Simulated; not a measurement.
## Single-point calculation, with input and output: Zr2N

Zr2N (slab, 6 atoms in the cell), computed with DFT PBE+D3(BJ), scalar-relativistic, plane waves, PAW, no spin polarisation.

Figures and captions count atoms from 1; the log counts them from 0 in places.

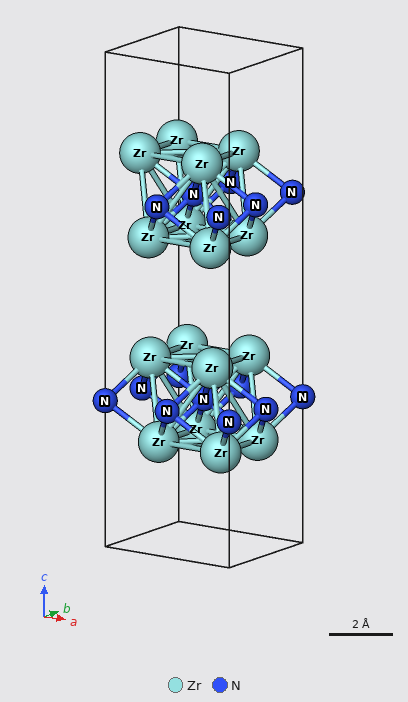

*The input geometry (ball-and-stick view of the 2 × 2 repeat of the cell, with the vacuum cut short, seen slightly off an axis).*

### Input
```yaml
crystal:
  lattice:
    - [3.2172303128, 0.0, 0.0]
    - [-1.6086151564, 2.7862031807, 0.0]
    - [0.0, 0.0, 22.4911027376]
  atoms:
    - { symbol: Zr, position: [0.3333333333, 0.6666666667, 0.3110363885] }
    - { symbol: Zr, position: [0.6666666667, 0.3333333333, 0.2000791181] }
    - { symbol: "N", position: [0.0, 0.0, 0.2555577533] }
    - { symbol: Zr, position: [0.1666666667, 1.6666666667, 0.6042879665] }
    - { symbol: Zr, position: [0.5, 1.3333333333, 0.4933306961] }
    - { symbol: "N", position: [-0.1666666667, 1.0, 0.5488093313] }
basis:
  ecutwfc: 420
kpoints:
  mp_grid: { grid: [12, 12, 1] }
hamiltonian:
  xc: pbe
  dispersion: d3bj
scf:
  occupations: { method: gaussian, width: 0.1 }
output:
  forces: true
  eigenvalues: true
  write_density: true
  write_potential: true
  elf: true
  volumetric_format: npy
efield:
  axis: 3
  dipole_correction: true
  ramp_width: 0.04
```

Run on 1 thread of Intel Xeon (Granite Rapids), 32 GiB of memory available, shared host.

Launched with:
```bash
dft run input.yaml --threads 1 --pin off --max-ram 3072MiB --backend cpu --events-out ev --progress --plain --runs-dir out
```

### What the program printed
```
Engine: dft, x86_64-unknown-linux-gnu
Pseudopotentials: kind: paw
Pseudopotential: Zr, paw, valence charge 12, recommended cutoff 420 eV (normal), Zr.paw
Pseudopotential: N, paw, valence charge 5, recommended cutoff 420 eV (normal), N.paw
Functional definition: PBE
  parameter kappa = 0.804
  parameter beta = 0.06672455060314922
  exchange = pbe_x(kappa = kappa, mu = beta*pi^2/3)
  correlation = pbe_c(beta = beta)
Crystal: 6 atoms, lattice volume = 201.607 Å³
Basis set: ecut = 420 eV, 3987 PW (Γ), exchange–correlation on 48×48×320 points (8 copies of the dense FFT grid, shifted against one another)
Bands: 35, of which v1, the nominal top of the filled ones, is band 29 counted from 1 (28 counted from 0)
Symmetry: 1 space group operations
k-points: 74 of 144 (time reversal used)
Non-local potential: Zr, projectors of the file, l = 0: 3, l = 1: 2, l = 2: 2, l = 3: 2
Non-local potential: N, projectors of the file, l = 0: 2, l = 1: 2, l = 2: 1
PAW form: soft (Blöchl's): semilocal exchange-correlation on the pseudo side does not see the compensation charge
PAW one-centre angular grid: Zr, 590 points (default); XC on 64 Gauss nodes
PAW one-centre angular grid: N, 110 points (default); XC on 64 Gauss nodes
Initial density: superposition of atomic densities (neutral atoms: chi_scale 0, normalization atom), corrected by the library's trained network
Initial wavefunctions: pseudopotential atomic-orbital guess
Functional: x = pbe(κ = 0.804, μ = 0.2195149727645171), c = pbe(β = 0.06672455060314922)
SCF iter   1: F=—  HF=-17508.981111 eV  |F-HF|=—  |Δ(HF+E_count)|=         —  Δρ=7.17e-3  dr2=1.17e-1  ethr=1.77e-3  p=0.000 e·Å  D=3.73e-5 V/Å  ΔV_dip=-0.00 eV  dr2_dipole=4.85e-6  V_vac-E_F(+/−)=4.73/4.73 eV  ⟨swp⟩=6.4  Hψ=11431  notcnv=0
efield: sawtooth ramp at fractional position 0.8822 (placed from the atoms, in the widest stretch of the axis that holds none; the zero of the levels goes with the place), width 0.0400; the density the first Hamiltonian is built on has a dipole p = 0.000 e·Å; the dipole correction subtracts the counter field D = 3.73e-5 V/Å, which shifts the + side's vacuum level by -0.00 eV against the − side's; the planar-averaged density in the ramp window peaks in size at 1.7e-4 e/Å³
preconditioner: auto → LDOS  [metal: Δε(μ)=0.019 eV  Ē_g=6.476 eV  σ=0.100 eV  W_gap=0.10  n_scr=14 (ndim 8)  ℏωp=13.3 eV  f_vac=0.407  D(μ)=8.77/eV (n_scr^D=86)  β→1.0]
SCF iter   2: F=—  HF=-17508.981362 eV  |F-HF|=—  |Δ(HF+E_count)|=   2.50e-4  Δρ=5.51e-3  dr2=6.66e-2  ethr=2.01e-4  p=-0.000 e·Å  D=-8.84e-5 V/Å  ΔV_dip=0.00 eV  dr2_dipole=6.37e-5  V_vac-E_F(+/−)=4.54/4.54 eV  ⟨swp⟩=2.2  Hψ=4609  notcnv=0  defer=47
SCF iter   3: F=—  HF=-17508.972084 eV  |F-HF|=—  |Δ(HF+E_count)|=   9.28e-3  Δρ=1.13e-3  dr2=3.89e-3  ethr=1.15e-4  p=-0.000 e·Å  D=-1.58e-5 V/Å  ΔV_dip=0.00 eV  dr2_dipole=8.60e-6  V_vac-E_F(+/−)=4.52/4.52 eV  ⟨swp⟩=2.0  Hψ=3607  notcnv=0  defer=50
SCF iter   4: F=—  HF=-17508.972342 eV  |F-HF|=—  |Δ(HF+E_count)|=   2.58e-4  Δρ=3.58e-4  dr2=2.81e-4  ethr=6.70e-6  p=-0.000 e·Å  D=-1.17e-5 V/Å  ΔV_dip=0.00 eV  dr2_dipole=9.86e-7  V_vac-E_F(+/−)=4.48/4.48 eV  ⟨swp⟩=2.6  Hψ=3637  notcnv=0  defer=50
SCF iter   5: F=—  HF=-17508.972429 eV  |F-HF|=—  |Δ(HF+E_count)|=   8.69e-5  Δρ=1.31e-4  dr2=4.07e-5  ethr=4.84e-7  p=0.000 e·Å  D=1.06e-5 V/Å  ΔV_dip=-0.00 eV  dr2_dipole=6.64e-7  V_vac-E_F(+/−)=4.48/4.48 eV  ⟨swp⟩=2.9  Hψ=4660  notcnv=0  defer=50
SCF iter   6: F=—  HF=-17508.972321 eV  |F-HF|=—  |Δ(HF+E_count)|=   1.08e-4  Δρ=3.92e-5  dr2=2.63e-6  ethr=7.01e-8  p=-0.000 e·Å  D=-4.83e-7 V/Å  ΔV_dip=0.00 eV  dr2_dipole=1.88e-7  V_vac-E_F(+/−)=4.47/4.47 eV  ⟨swp⟩=2.0  Hψ=3585  notcnv=0  defer=47
SCF iter   7: F=—  HF=-17508.972323 eV  |F-HF|=—  |Δ(HF+E_count)|=   2.53e-6  Δρ=1.42e-5  dr2=5.22e-7  ethr=4.53e-9  p=0.000 e·Å  D=2.04e-6 V/Å  ΔV_dip=-0.00 eV  dr2_dipole=3.54e-9  V_vac-E_F(+/−)=4.47/4.47 eV  ⟨swp⟩=2.8  Hψ=4616  notcnv=0  defer=47
SCF iter   8: F=-17508.972324 eV  HF=-17508.972324 eV  |F-HF|=7.30e-8  |Δ(HF+E_count)|=   5.72e-7  Δρ=4.52e-6  dr2=3.87e-8  ethr=1.72e-10  p=-0.000 e·Å  D=-2.65e-8 V/Å  ΔV_dip=0.00 eV  dr2_dipole=3.76e-10  V_vac-E_F(+/−)=4.47/4.47 eV  ⟨swp⟩=15.6  Hψ=23351  notcnv=0
WARN: efield: at this solve's end the planar-averaged density reaches 1.27e-5 e/Å³ inside the ramp window [0.8377, 0.9666] (bound 1e-5 e/Å³); the window's nearer edge stands 5.25 Å from this solve's nearest atom along the axis. Its work functions, free energy, forces, stress, dipole, levels and responses can be off, and this figure does not tell by how much. A short vacuum, a low `basis.ecutwfc` or `basis.ecutrho_ratio` and negative occupations (`scf.occupations.method`) can put density there. See the manual's quickstart, § The vacuum guard
SCF 1 converged in 8 iterations: F = -17508.972324 eV  dr2 = 3.87e-8
  greatest PAW one-centre occupation: 0.996 electrons in one spin orbital (limit 2), on the Zr atom at site 3 (counted from 0), in its partial waves of l = 0
```

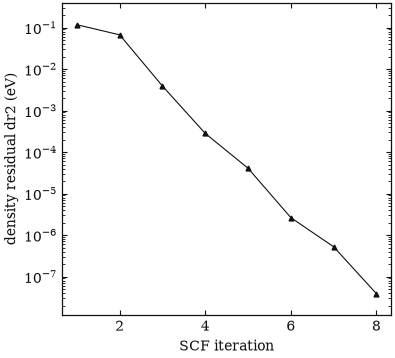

*Convergence of the self-consistent field: density residual dr2 against the SCF iteration.*

The residual falls at every step.

```
WARN: The output density's exchange-correlation potential varies sharply where the density is thin. Do not read a vacuum level from v_tot or v_xc, or from such a field of the output density. On a cell that repeats whose density bears no net charge and no dipole along the vacuum's axis use v_es (v_loc + v_h of the components); under efield.dipole_correction with no amplitude use v_es + v_field, which holds any external_charges[].barrier, or the levels of the report's work_function block, which leave it out; under a non-zero efield.amplitude the vacuum is tilted and has no level; on a cell that repeats and bears such a dipole with no correction it is tilted too, and efield.dipole_correction with no amplitude gives each side of its ramp a level where efield: is served; in a cell that repeats whose density bears a net charge (total_charge, or a fill off its count) it is curved and has none; of a slab under crystal.periodic whose density bears no net charge use v_es, which has a level on each side, short of where the two are joined; of another it falls or rises all the way out and has none; of a slab beside external_charges read slab_vacuum_level instead, which it has where they leave it neutral. The grid or the basis barely resolves most such structure, and the values can differ between equally converged runs; as a rule a tighter scf.convergence.dr2_threshold does not remove it. Where the density itself ripples (under the LDA too) a higher basis.ecutwfc lessens it. The files hold the spikes' plane waves up to the density's cutoff. Files: v_tot_of_output_density and the like, and their columns of v_z.tsv (output.write_potential); v_xc_of_output_density and the like, and their columns of v_comp_z.tsv (output.write_potential_components). Measured: with its Gaussian average of σ = 0.25 Å subtracted twice, the exchange-correlation potential is over 0.1 eV at 2036 of the grid points where the equally averaged density (valence and model cores) is under 1e-3 e/Å³, and 0.824 eV at the most among them, at an averaged density of 1.1e-6 e/Å³. The input density's (outcome.potential() and, of a run that writes arrays, v_tot and v_xc) is over 0.1 eV, so measured, at 2 points of its own thin density, 0.116 eV at the most. See output.write_potential in the manual, Limitations
SCF converged after 8 iterations
Free energy (F): -17508.972324 eV
Harris-Foulkes:  -17508.972324 eV  (|F-HF|=7.30e-8)
Internal energy: -17508.928488 eV  (E = F + TS)
E sigma→0 (E₀):  -17508.950406 eV
Entropy (-TS):   -0.043836 eV (-7.306 meV/atom)
Fermi energy:    5.221579 eV
Dipole field:    D = -0.000026 V/Å  (p = -0.000029 e·Å, saw-weighted, corrected)
Work function:   Φ+ = 4.4734 eV   Φ− = 4.4729 eV
Levels:          The Fermi level and band energies are counted from a zero that moves with the ramp; work functions are not
Vacuum region:   at the solve's end the planar-averaged density reaches 1.27e-5 e/Å³ inside the ramp window [0.8377, 0.9666] (bound 1e-5 e/Å³)
--- Per-component energies (eV) ---
  E_band       = -877.996657
  E_kinetic    = 1597.972894
  E_local      = -31045.070581  (includes V_loc(G=0)·N_el)
  E_nonlocal   = 408.257229
  E_hartree    = 14718.576924
  E_xc         = -768.098747
  E_vxc        = -918.347929  (∫ρ·V_xc dr)
  E_paw        = -12069.354031  (= ΣΔE_a)
  E_vpaw       = -357.952780  (= ΣTr[D̂ρ^β])
  E_aug_tail   = 0.000287  (compensation charges beyond the density's cutoff)
  E_efield     = 0.000000  (sawtooth field / dipole correction)
  E_vefield    = 0.000000  (∫n·V_field dr)
  E_ewald      = 9650.678416
  E_disp       = -1.890880  (pairwise vdW)
  E_smearing   = -0.043836  (= −TS)
  E_closure    = -0.000000  (closes the sum)
  Σ components = -17508.972324   (vs F -17508.972324, Δ=0.00e0)
--- Forces (eV/Å), atoms counted from 1 ---
  atom   1  Zr     0.00938464    -0.00133479     1.10964041
  atom   2  Zr    -0.01800232    -0.00029191    -0.07562989
  atom   3  N      0.02278030     0.00219939     0.02051749
  atom   4  Zr     0.01800249     0.00029221     0.07566173
  atom   5  Zr    -0.00938482     0.00133452    -1.10967101
  atom   6  N     -0.02278005    -0.00219966    -0.02050928
  max |Σ_I F_I| component: 9.45e-6 eV/Å
--- Band table (eV; the first three rows and the last of 74) ---
  k-point 0: bands = ["-43.9906", "-43.9902", "-43.8668", "-43.8666", "-22.6174", "-22.6108", "-21.8003", "-21.7925", "-21.6384", "-21.6383", "-21.6287", "-21.6282", "-21.5407", "-21.5407", "-21.5391", "-21.5390", "-10.0955", "-10.0903", "-1.3467", "-1.3158", "0.2470", "0.2478", "0.2483", "0.2497", "2.8054", "3.7144", "4.1595", "5.0416", "5.1233", "5.7063", "5.7113", "5.7187", "5.7203", "6.7620", "6.9863"]
  k-point 1: bands = ["-43.9825", "-43.9822", "-43.8620", "-43.8618", "-22.6021", "-22.5960", "-21.8152", "-21.8079", "-21.6795", "-21.6794", "-21.6530", "-21.6527", "-21.5894", "-21.5891", "-21.5459", "-21.5458", "-10.0645", "-10.0601", "-1.1976", "-1.1688", "0.0763", "0.0939", "0.2696", "0.2705", "2.9877", "3.8932", "4.1843", "5.0491", "5.1679", "5.2507", "5.2876", "5.8577", "5.8663", "6.4221", "6.8547"]
  k-point 2: bands = ["-43.9601", "-43.9598", "-43.8491", "-43.8490", "-22.5632", "-22.5582", "-21.9125", "-21.9083", "-21.7563", "-21.7548", "-21.7101", "-21.7079", "-21.7016", "-21.7013", "-21.5650", "-21.5649", "-9.9925", "-9.9898", "-0.8336", "-0.8089", "-0.2398", "-0.2049", "0.3159", "0.3168", "3.3054", "4.1161", "4.2087", "4.5385", "4.5564", "5.0984", "5.5147", "6.2546", "6.2562", "6.2670", "6.6562"]
  k-point 73: bands = ["-43.8599", "-43.8598", "-43.8030", "-43.8030", "-22.6310", "-22.6298", "-22.4366", "-22.4339", "-22.0070", "-22.0051", "-21.8794", "-21.8789", "-21.8292", "-21.8265", "-21.6612", "-21.6609", "-9.8768", "-9.8756", "-1.0411", "-1.0239", "0.1833", "0.1859", "0.3201", "0.3237", "2.7508", "2.7725", "5.2282", "5.4057", "5.5892", "5.6182", "6.7599", "6.8428", "7.5192", "7.6338", "7.9405"]
```

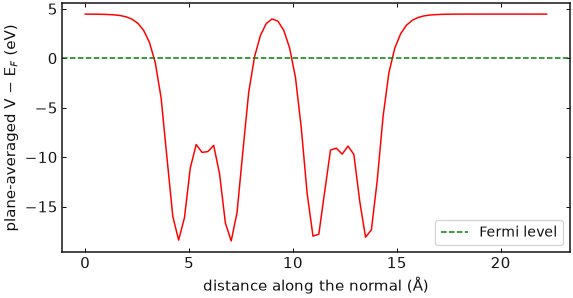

*Plane average of the electrostatic potential energy of an electron across the cell, from the Fermi level.*

The vacuum level lies 4.47 eV above the Fermi level.

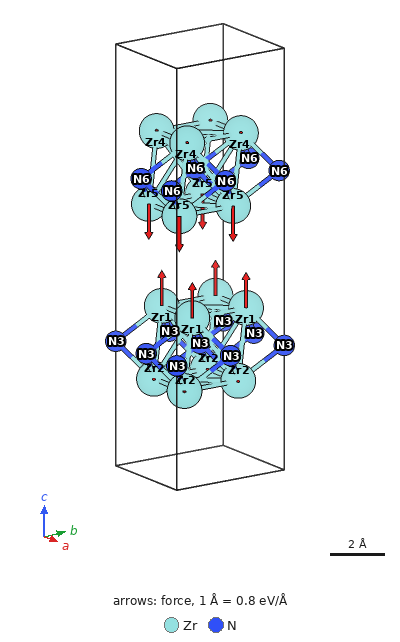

*Forces on the atoms as red arrows (ball-and-stick view of the 2 × 2 repeat of the cell, with the vacuum cut short, seen slightly off an axis; atoms are numbered from 1 in the order of the input); the smallest are left out.*

The largest act on Zr1, Zr5 (1.11 eV/Å). The geometry is not a stationary point of this energy.

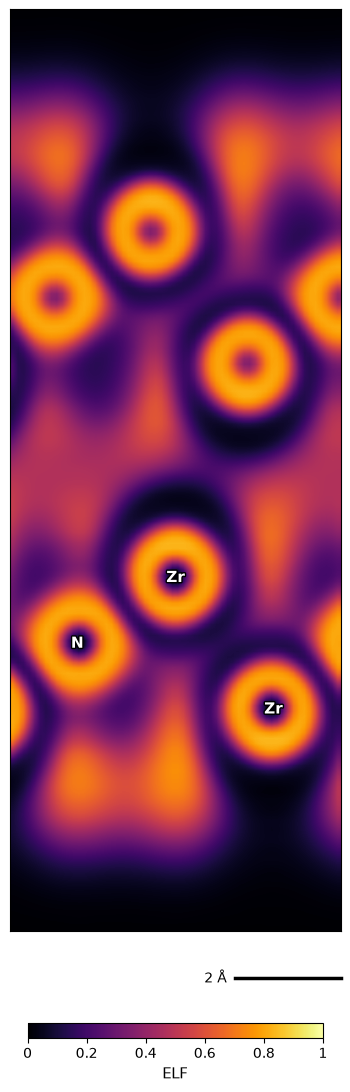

*ELF on the (110) plane of the calculation cell, a cut from vacuum to vacuum.*

Atoms in the plane: Zr and N. Zr–N (2.24 Å): the ELF peaks at about 0.80 in the valence shell of N, 0.6 Å from its nucleus, and drops to about 0.20 between the two atoms (a polar contact without a shared pair, in a metal). Zr–Zr (3.11 Å): the ELF is about 0.15 at the midpoint; no localised pair between them. The strong features right at Zr lie inside the PAW spheres (semicore, d or f shells) and say nothing about bonding. The fields are those of the smooth PAW valence density.

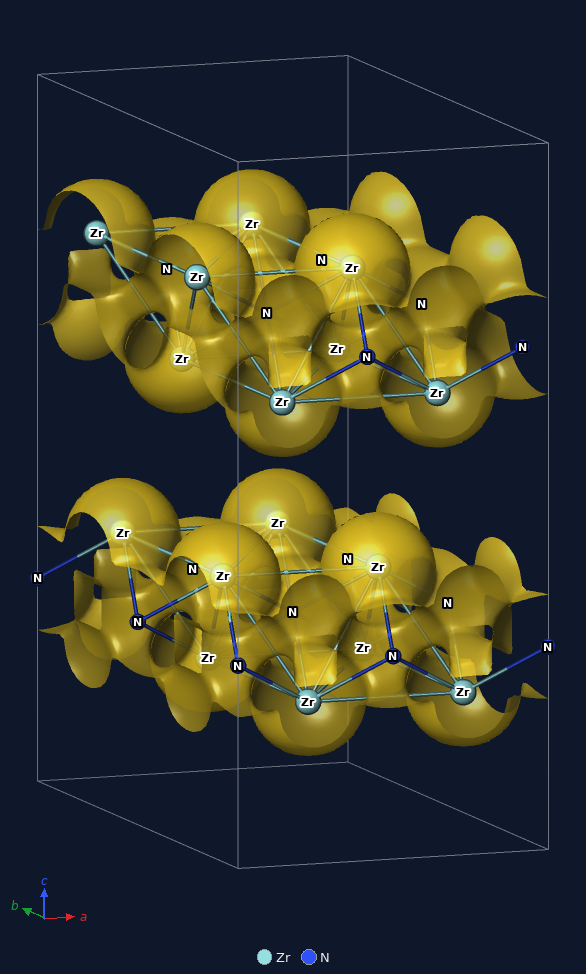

*Isosurface of the valence electron density at 0.3 e/Å³ (yellow), seen at an oblique angle. Sticks mark near contacts.*

At this value the density is joined into sheets; it holds about 85 % of the electrons treated as valence (semicore included). It is pinched off along the Zr–Zr (3.11 Å) and Zr–Zr (3.22 Å) contacts. On the grid the lowest density along these lines, outside the cores, is 0.51 e/Å³ (Zr–N, 2.24 Å), 0.19 e/Å³ (Zr–Zr, 3.11 Å) and 0.18 e/Å³ (Zr–Zr, 3.22 Å).

### Key numbers

| quantity | value |
| --- | --- |
| outcome | converged |
| electrons treated | 58 |
| free energy | −17508.9723 eV |
| work function, top face | 4.47 eV |
| work function, bottom face | 4.47 eV |
| Fermi energy | 5.222 eV |
| gap on the k-point mesh | none (metallic) |
| work function (upper face) | 4.47 eV |
| largest force (length of the vector) | 1.110 eV/Å |
| wall time | 30 s |
| peak memory | 0.7 GiB |

### Notes

Warnings of the run: the density in the vacuum is higher than it should be, so vacuum levels may be off; the exchange-correlation potential is rough where the density is thin.
